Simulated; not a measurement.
# 2H-MoSe₂ bilayer, 2H (AA'): how its atoms lie

2H-MoSe₂ bilayer, 2H (AA'); a = 3.280 Å in the plane. The picture shows the structure after relaxing cell and atoms with PBE with D3(BJ) dispersion.

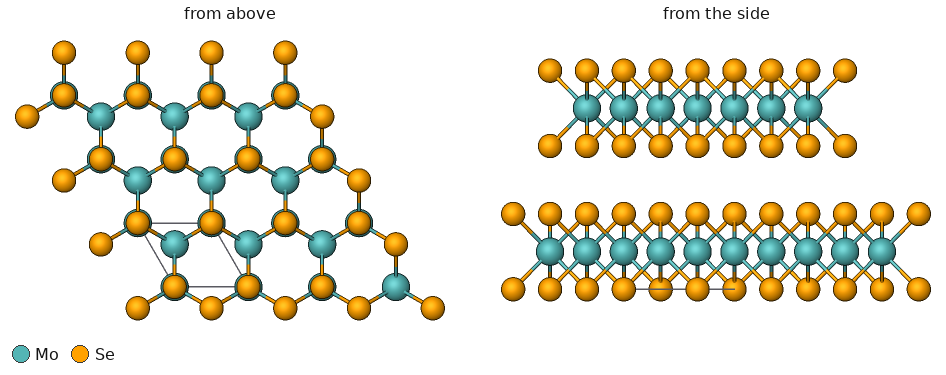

Two layers lie on one another. The gap between them, from the highest nuclei of one to the lowest of the next, measures 3.02 Å, and no bonds cross it. The closest atoms on its two sides are 3.57 Å apart. Around each Mo lie six Se, at the corners of a trigonal prism, 2.53 Å away. Seen from above, the lower neighbours of Mo hide right under the upper ones, as in any trigonal prism that stands upright.

Cost of the run (cell relaxation, PBE-D3(BJ), MoSe2, 6 atoms, k-mesh 12×12×1, cutoff 420 eV): 1.8 min of wall time on 4 threads of Arm Neoverse N1, shared host.
